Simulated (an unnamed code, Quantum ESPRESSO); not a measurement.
# silicene, 3×3 cell, one Si replaced by P: simulated STM images, part 2 of 4

Aim: filled- and empty-state images of silicene, 3×3 cell, one Si replaced by P in the Tersoff-Hamann picture.

Quantum ESPRESSO 7.5; plane-wave DFT, PBE, GBRV ultrasoft pseudopotentials; geometry and cross-check by the unnamed code with PAW datasets.

So far. Step 2 (Geometry from the unnamed code): The relaxation lowers the energy by 4 meV an atom.

### 3. Ground state

The faces differ, yet the run goes without a dipole correction: the window maps sit close to the surface, but its vacuum levels are no clean work functions.

Level of this step: plane-wave DFT, PBE, GBRV ultrasoft pseudopotentials (Quantum ESPRESSO 7.5).

scf.in reads:

```
&control
  prefix = 'scf'
  outdir = './out'
  pseudo_dir = './pseudo'
  calculation = 'scf'
  tprnfor = .true.
/
&system
  ibrav = 0
  nat = 18
  ntyp = 2
  ecutwfc = 40
  ecutrho = 200
  occupations = 'smearing'
  smearing = 'gaussian'
  degauss = 0.01
  nspin = 2
  starting_magnetization(2) = 0.17
/
&electrons
  conv_thr = 1e-07
  mixing_beta = 0.4
  electron_maxstep = 120
  mixing_mode = 'local-TF'
/
ATOMIC_SPECIES
  Si  28.0850  si_pbe_v1.uspp.F.UPF
  P   30.9738  p_pbe_v1.5.uspp.F.UPF
CELL_PARAMETERS angstrom
  11.60999999997845 0.00000000000000 0.00000000000000
  -5.80499999998922 10.05455493791867 0.00000000000000
  0.00000000000000 0.00000000000000 15.45000000000000
ATOMIC_POSITIONS crystal
  Si  0.219930028968 0.113403304365 0.482410149772
  Si  0.219930028968 0.439860057937 0.482410149772
  Si  0.221890190466 0.777611761900 0.482998055153
  Si  0.555721571434 0.111443142867 0.482998055153
  Si  0.555824664468 0.444578998901 0.484924181573
  Si  0.555721571434 0.777611761900 0.482998055153
  Si  0.893473275397 0.113403304365 0.482410149772
  Si  0.888754334433 0.444578998901 0.484924181573
  Si  0.888754334433 0.777508668866 0.484924181573
  P   0.111111111111 0.222222222222 0.524432083634
  Si  0.111040162247 0.553985716444 0.516026365135
  Si  0.111040162247 0.890387779136 0.516026365135
  Si  0.442945554197 0.222293171086 0.516026365135
  Si  0.442945554197 0.553985716444 0.516026365135
  Si  0.444444444444 0.888888888889 0.512661213659
  Si  0.779347616889 0.222293171086 0.516026365135
  Si  0.777777777778 0.555555555556 0.515751352403
  Si  0.779347616889 0.890387779136 0.516026365135
K_POINTS automatic
  3 3 1 0 0 0
```

Started as:

```sh
> OMP_NUM_THREADS=1 mpirun -n 4 pw.x -nk 1 -in scf.in > scf.out
```

The program printed:

```text
Program PWSCF v.7.5 starts
[citation notice left out]

     Parallel version (MPI & OpenMP), running on       4 processor cores
     Number of MPI processes:                 4
     Threads/MPI process:                     1

     MPI processes distributed on     1 nodes
[...]
Current dimensions of program PWSCF are:
     Max number of different atomic species (ntypx) = 10
     Max number of k-points (npk) =  40000
     Max angular momentum in pseudopotentials (lmaxx) =  4
     Message from routine setup:
     using ibrav=0 with symmetry is DISCOURAGED, use correct ibrav instead

     R & G space division:  proc/nbgrp/npool/nimage =       4
     Subspace diagonalization in iterative solution of the eigenvalue problem:
     a serial algorithm will be used

     Parallelization info
     --------------------
     sticks:   dense  smooth     PW     G-vecs:    dense   smooth      PW
     Min        1661    1329    353               145408   104017   14241
     Max        1663    1330    355               145411   104022   14242
     Sum        6649    5317   1417               581639   416073   56965

     Using Slab Decomposition

     bravais-lattice index     =            0
     lattice parameter (alat)  =      21.9397  a.u.
     unit-cell volume          =   12170.8289 (a.u.)^3
     number of atoms/cell      =           18
     number of atomic types    =            2
     number of electrons       =        73.00
     number of Kohn-Sham states=           44
     kinetic-energy cutoff     =      40.0000  Ry
     charge density cutoff     =     200.0000  Ry
     scf convergence threshold =      1.0E-07
     mixing beta               =       0.4000
     number of iterations used =            8  local-TF  mixing
     Exchange-correlation=  SLA  PW   PBX  PBC
                           (   1   4   3   4   0   0   0)

     celldm(1)=  21.939720  celldm(2)=   0.000000  celldm(3)=   0.000000
     celldm(4)=   0.000000  celldm(5)=   0.000000  celldm(6)=   0.000000

     crystal axes: (cart. coord. in units of alat)
               a(1) = (   1.000000   0.000000   0.000000 )
               a(2) = (  -0.500000   0.866025   0.000000 )
               a(3) = (   0.000000   0.000000   1.330749 )

     reciprocal axes: (cart. coord. in units 2 pi/alat)
               b(1) = (  1.000000  0.577350 -0.000000 )
               b(2) = (  0.000000  1.154701  0.000000 )
               b(3) = (  0.000000 -0.000000  0.751456 )

     PseudoPot. # 1 for Si read from file:
     ./pseudo/si_pbe_v1.uspp.F.UPF
     Pseudo is Ultrasoft + core correction, Zval =  4.0
     Generated by new atomic code, or converted to UPF format
     Using radial grid of  899 points,  6 beta functions with:
                l(1) =   0
                l(2) =   0
                l(3) =   1
                l(4) =   1
                l(5) =   2
                l(6) =   2
     Q(r) pseudized with  8 coefficients,  rinner =    0.900   0.900   0.900
                                                       0.900   0.900

     PseudoPot. # 2 for P  read from file:
     ./pseudo/p_pbe_v1.5.uspp.F.UPF
     Pseudo is Ultrasoft + core correction, Zval =  5.0
     Generated by new atomic code, or converted to UPF format
     Using radial grid of  903 points,  6 beta functions with:
                l(1) =   0
                l(2) =   0
                l(3) =   1
                l(4) =   1
                l(5) =   2
                l(6) =   2
     Q(r) pseudized with  8 coefficients,  rinner =    1.300   1.300   1.300
                                                       1.300   1.300

     atomic species   valence    mass     pseudopotential
     Si                4.00    28.08500     Si( 1.00)
     P                 5.00    30.97380     P ( 1.00)

     Starting magnetic structure
     atomic species   magnetization
     Si              0.000
     P               0.170

      6 Sym. Ops. (no inversion) found ( 4 have fractional translation)

   Cartesian axes

     site n.     atom                  positions (alat units)
         1        Si     tau(   1) = (   0.1632284   0.0982101   0.6419670  )
         2        Si     tau(   2) = (  -0.0000000   0.3809300   0.6419670  )
         3        Si     tau(   3) = (  -0.1669157   0.6734315   0.6427493  )
         4        Si     tau(   4) = (   0.5000000   0.0965126   0.6427493  )
         5        Si     tau(   5) = (   0.3335352   0.3850167   0.6453125  )
         6        Si     tau(   6) = (   0.1669157   0.6734315   0.6427493  )
         7        Si     tau(   7) = (   0.8367716   0.0982101   0.6419670  )
         8        Si     tau(   8) = (   0.6664648   0.3850167   0.6453125  )
         9        Si     tau(   9) = (   0.5000000   0.6733423   0.6453125  )
        10        P      tau(  10) = (   0.0000000   0.1924501   0.6978877  )
        11        Si     tau(  11) = (  -0.1659527   0.4797657   0.6867018  )
        12        Si     tau(  12) = (  -0.3341537   0.7710984   0.6867018  )
        13        Si     tau(  13) = (   0.3317990   0.1925115   0.6867018  )
        14        Si     tau(  14) = (   0.1659527   0.4797657   0.6867018  )
        15        Si     tau(  15) = (  -0.0000000   0.7698004   0.6822236  )
        16        Si     tau(  16) = (   0.6682010   0.1925115   0.6867018  )
        17        Si     tau(  17) = (   0.5000000   0.4811252   0.6863358  )
        18        Si     tau(  18) = (   0.3341537   0.7710984   0.6867018  )

     number of k points=     3  Gaussian smearing, width (Ry)=  0.0100
                       cart. coord. in units 2pi/alat
        k(    1) = (   0.0000000   0.0000000   0.0000000), wk =   0.1111111
        k(    2) = (   0.0000000   0.3849002   0.0000000), wk =   0.6666667
        k(    3) = (   0.3333333   0.5773503   0.0000000), wk =   0.2222222

     Dense  grid:   581639 G-vectors     FFT dimensions: ( 108, 108, 135)

     Smooth grid:   416073 G-vectors     FFT dimensions: (  90,  90, 120)

     Generating pointlists ...
     new r_m :   0.0811 (alat units)  1.7788 (a.u.) for type    1
     new r_m :   0.0811 (alat units)  1.7793 (a.u.) for type    2

     Initial potential from superposition of free atoms

     starting charge      72.9884, renormalised to      73.0000

     negative rho (up, down):  2.227E-03 2.229E-03
     Starting wfcs are   72 randomized atomic wfcs

[...]
negative rho (up, down):  2.853E-03 2.851E-03

[...]
total energy              =    -177.82845006 Ry
     estimated scf accuracy    <       0.00001936 Ry

     total magnetization       =     0.02 Bohr mag/cell
     absolute magnetization    =     0.04 Bohr mag/cell

     iteration # 11     ecut=    40.00 Ry     beta= 0.40
[...]
negative rho (up, down):  2.933E-03 2.931E-03

[...]
total energy              =    -177.82845679 Ry
     estimated scf accuracy    <       0.00000134 Ry

     total magnetization       =     0.02 Bohr mag/cell
     absolute magnetization    =     0.03 Bohr mag/cell

     iteration # 12     ecut=    40.00 Ry     beta= 0.40
[...]
negative rho (up, down):  2.979E-03 2.978E-03

[...]
total energy              =    -177.82845862 Ry
     estimated scf accuracy    <       0.00000040 Ry

     total magnetization       =     0.02 Bohr mag/cell
     absolute magnetization    =     0.03 Bohr mag/cell

     iteration # 13     ecut=    40.00 Ry     beta= 0.40
[...]
negative rho (up, down):  3.019E-03 3.018E-03

     Magnetic moment per site  (integrated on atomic sphere of radius R)
     atom   1 (R=0.081)  charge=  1.6139  magn=  0.0008
     atom   2 (R=0.081)  charge=  1.6139  magn=  0.0008
     atom   3 (R=0.081)  charge=  1.6320  magn=  0.0004
     atom   4 (R=0.081)  charge=  1.6320  magn=  0.0004
     atom   5 (R=0.081)  charge=  1.6446  magn=  0.0010
     atom   6 (R=0.081)  charge=  1.6320  magn=  0.0004
     atom   7 (R=0.081)  charge=  1.6139  magn=  0.0008
     atom   8 (R=0.081)  charge=  1.6446  magn=  0.0010
     atom   9 (R=0.081)  charge=  1.6446  magn=  0.0010
     atom  10 (R=0.081)  charge=  2.6163  magn=  0.0013
     atom  11 (R=0.081)  charge=  1.6328  magn= -0.0003
     atom  12 (R=0.081)  charge=  1.6328  magn= -0.0003
     atom  13 (R=0.081)  charge=  1.6328  magn= -0.0003
     atom  14 (R=0.081)  charge=  1.6328  magn= -0.0003
     atom  15 (R=0.081)  charge=  1.6437  magn= -0.0002
     atom  16 (R=0.081)  charge=  1.6328  magn= -0.0003
     atom  17 (R=0.081)  charge=  1.6448  magn= -0.0004
     atom  18 (R=0.081)  charge=  1.6328  magn= -0.0003

[...]
End of self-consistent calculation

 ------ SPIN UP ------------

          k = 0.0000 0.0000 0.0000 ( 52007 PWs)   bands (ev):

   -14.4347 -13.0792 -12.2509 -12.2509 -12.1483 -12.1441 -12.1441 -10.6775
   -10.2785 -10.2785 -10.1650  -8.5236  -8.2924  -8.2924  -8.0183  -8.0183
    -7.9851  -6.9313  -6.9313  -5.8491  -5.2447  -5.2447  -4.9468  -4.7580
    -4.7070  -4.7070  -4.6632  -4.3468  -4.3468  -4.2679  -4.2679  -4.2519
    -3.6917  -3.6917  -2.7992  -2.4602  -2.4602  -2.4007  -1.6019  -1.2941
    -1.2941  -1.2561  -1.0622  -1.0622

          k = 0.0000 0.3849 0.0000 ( 52016 PWs)   bands (ev):

   -14.4225 -13.0885 -12.6683 -12.4636 -12.0058 -11.6903 -11.4762 -11.1836
   -10.9920  -9.7662  -9.5303  -9.4353  -8.9180  -8.8468  -7.5756  -7.5065
    -6.7749  -6.5364  -6.4361  -5.8755  -5.6386  -5.6064  -5.1684  -5.1643
    -5.0785  -4.9937  -4.7190  -4.6059  -4.5673  -4.3990  -4.0520  -3.9274
    -3.8059  -3.6378  -3.3034  -3.1511  -2.0338  -1.7800  -1.7139  -1.3831
    -1.2582  -1.2112  -0.7712  -0.5912

          k = 0.3333 0.5774 0.0000 ( 52026 PWs)   bands (ev):

   -14.4163 -12.9820 -12.9798 -12.2888 -11.8455 -11.7930 -11.3268 -11.1840
   -11.0796  -9.8263  -9.6851  -9.6526  -8.6840  -8.6032  -8.3771  -6.6072
    -6.3709  -6.1741  -5.9287  -5.9007  -5.8914  -5.8647  -5.5986  -5.5907
    -5.3758  -5.0065  -4.9859  -4.6196  -4.4425  -4.3439  -4.2449  -3.9331
    -3.8894  -3.4692  -3.3595  -3.2553  -2.0720  -1.8767  -1.8458  -1.1541
    -0.9825  -0.8225  -0.6702  -0.5976

 ------ SPIN DOWN ----------

          k = 0.0000 0.0000 0.0000 ( 52007 PWs)   bands (ev):

   -14.4328 -13.0785 -12.2500 -12.2500 -12.1477 -12.1436 -12.1436 -10.6772
   -10.2768 -10.2768 -10.1655  -8.5222  -8.2920  -8.2920  -8.0175  -8.0175
    -7.9845  -6.9308  -6.9308  -5.8461  -5.2440  -5.2440  -4.9441  -4.7576
    -4.7066  -4.7066  -4.6629  -4.3447  -4.3447  -4.2667  -4.2667  -4.2503
    -3.6913  -3.6913  -2.7979  -2.4556  -2.4556  -2.4020  -1.6007  -1.2933
    -1.2933  -1.2535  -1.0615  -1.0615

          k = 0.0000 0.3849 0.0000 ( 52016 PWs)   bands (ev):

   -14.4206 -13.0879 -12.6678 -12.4630 -12.0049 -11.6897 -11.4756 -11.1830
   -10.9913  -9.7645  -9.5299  -9.4349  -8.9174  -8.8463  -7.5746  -7.5059
    -6.7742  -6.5358  -6.4353  -5.8735  -5.6372  -5.6058  -5.1678  -5.1640
    -5.0767  -4.9934  -4.7175  -4.6052  -4.5658  -4.3985  -4.0496  -3.9268
    -3.8044  -3.6362  -3.3016  -3.1494  -2.0287  -1.7785  -1.7129  -1.3819
    -1.2567  -1.2096  -0.7704  -0.5895

          k = 0.3333 0.5774 0.0000 ( 52026 PWs)   bands (ev):

   -14.4144 -12.9816 -12.9791 -12.2881 -11.8446 -11.7923 -11.3264 -11.1831
   -11.0793  -9.8243  -9.6847  -9.6524  -8.6833  -8.6028  -8.3762  -6.6064
    -6.3689  -6.1732  -5.9281  -5.9002  -5.8912  -5.8637  -5.5983  -5.5904
    -5.3733  -5.0055  -4.9843  -4.6192  -4.4421  -4.3434  -4.2429  -3.9308
    -3.8875  -3.4679  -3.3569  -3.2544  -2.0664  -1.8753  -1.8451  -1.1523
    -0.9811  -0.8200  -0.6690  -0.5969

     the Fermi energy is    -2.0898 ev

!    total energy              =    -177.82845907 Ry
     estimated scf accuracy    <       0.00000010 Ry
     smearing contrib. (-TS)   =      -0.00453211 Ry
     internal energy E=F+TS    =    -177.82392696 Ry

     The total energy is F=E-TS. E is the sum of the following terms:
     one-electron contribution =    -521.90637881 Ry
     hartree contribution      =     270.70251399 Ry
     xc contribution           =     -77.58010574 Ry
     ewald contribution        =     150.96004359 Ry

     total magnetization       =     0.02 Bohr mag/cell
     absolute magnetization    =     0.03 Bohr mag/cell

     convergence has been achieved in  13 iterations

     negative rho (up, down):  3.019E-03 3.018E-03

     Forces acting on atoms (cartesian axes, Ry/au):

     atom    1 type  1   force =     0.00006357   -0.00003670    0.00010100
     atom    2 type  1   force =     0.00000000    0.00007340    0.00010100
     atom    3 type  1   force =    -0.00013669   -0.00007892    0.00016526
     atom    4 type  1   force =    -0.00000000    0.00015783    0.00016526
     atom    5 type  1   force =     0.00008015    0.00004627    0.00016459
     atom    6 type  1   force =     0.00013669   -0.00007892    0.00016526
     atom    7 type  1   force =    -0.00006357   -0.00003670    0.00010100
     atom    8 type  1   force =    -0.00008015    0.00004627    0.00016459
     atom    9 type  1   force =     0.00000000   -0.00009255    0.00016459
     atom   10 type  2   force =     0.00000000    0.00000000    0.00010563
     atom   11 type  1   force =     0.00013438    0.00013240   -0.00018502
     atom   12 type  1   force =     0.00018185    0.00005018   -0.00018502
     atom   13 type  1   force =     0.00004747   -0.00018258   -0.00018502
     atom   14 type  1   force =    -0.00013438    0.00013240   -0.00018502
     atom   15 type  1   force =     0.00000000    0.00000000   -0.00013519
     atom   16 type  1   force =    -0.00004747   -0.00018258   -0.00018502
     atom   17 type  1   force =     0.00000000    0.00000000   -0.00015287
     atom   18 type  1   force =    -0.00018185    0.00005018   -0.00018502

     Total force =     0.000884     Total SCF correction =     0.000204
     SCF correction compared to forces is large: reduce conv_thr to get better values

[...]
=------------------------------------------------------------------------------=
   JOB DONE.
=------------------------------------------------------------------------------=
```

This step gave:

* free energy: -2419.4794 eV
* energy at zero smearing: -2419.4486 eV
* Fermi energy: -2.090 eV
* magnetization: 0.02 μB
* absolute magnetization: 0.03 μB

### 4. Potential by pp.x

The electrostatic potential (plot_num = 11) is written and averaged over planes.

pot.in reads:

```
&inputpp
  prefix = 'scf'
  outdir = './out'
  filplot = 'pot.dat'
  plot_num = 11
/
```

Started as:

```sh
> OMP_NUM_THREADS=1 mpirun -n 4 pp.x -in pot.in > pot.out
```

The program printed:

```text
[banner, memory and clock lines left out]
Program POST-PROC v.7.5 starts

          URL

     ./out/scf.save/

     IMPORTANT: XC functional enforced from input :
     Exchange-correlation= PBE
                           (   1   4   3   4   0   0   0)
     Any further DFT definition will be discarded
     Please, verify this is what you really want

     negative rho (up, down):  3.019E-03 3.018E-03

     Calling punch_plot, plot_num =  11
     Writing data to file  pot.dat
     Message from routine chdens:
     namelist plot not found or invalid, exiting
```

This step gave:

| Item | Value |
| --- | --- |
| slope of the potential above | -0.002097 eV/Å |
| upper vacuum line continued to the top atoms, over the Fermi level | 4.333 eV |
| slope of the potential below | -0.002215 eV/Å |
| lower vacuum line continued to the bottom atoms, over the Fermi level | 4.301 eV |

Electrostatic potential energy of an electron; zero at the Fermi level. Table of potential energy, planar mean by z:

```csv
z (Å),"potential energy, planar mean (eV)"
0,4.32
2,4.31
4,4.31
6,3.53
8,-12.7
10,4.16
12,4.32
14,4.32
```

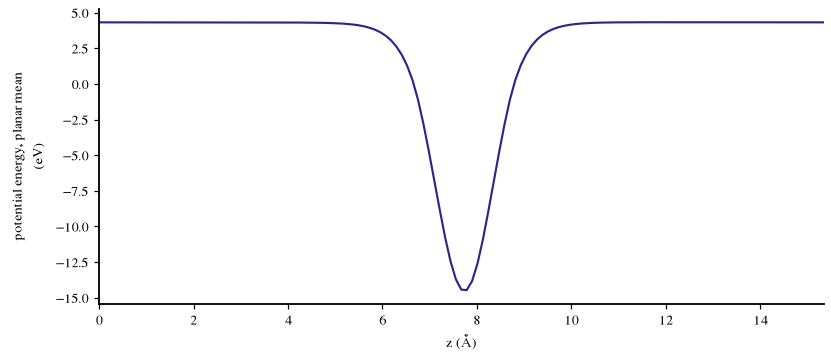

Potential energy, planar mean, plotted against z.

A straight line through the vacuum has a slope of 2 meV/Å; the tail of the density may enter that fit.

(Continued in part 3 of 4.)

[Logs are printed without paths, hosts, clocks, repeated set-up lines and the standing remarks that a program may print on its own settings, such as how far it seeks lower states.]

[Hosts, paths, dates, database ids (printed as entryN), source tags and the programs' standing remarks are cut or masked in the printed files.]

[Maps of the electrostatic potential energy from the unnamed code leave out the sawtooth potential of an applied field or a dipole correction, so their vacuum need not be flat; planar profiles and work functions include it.]
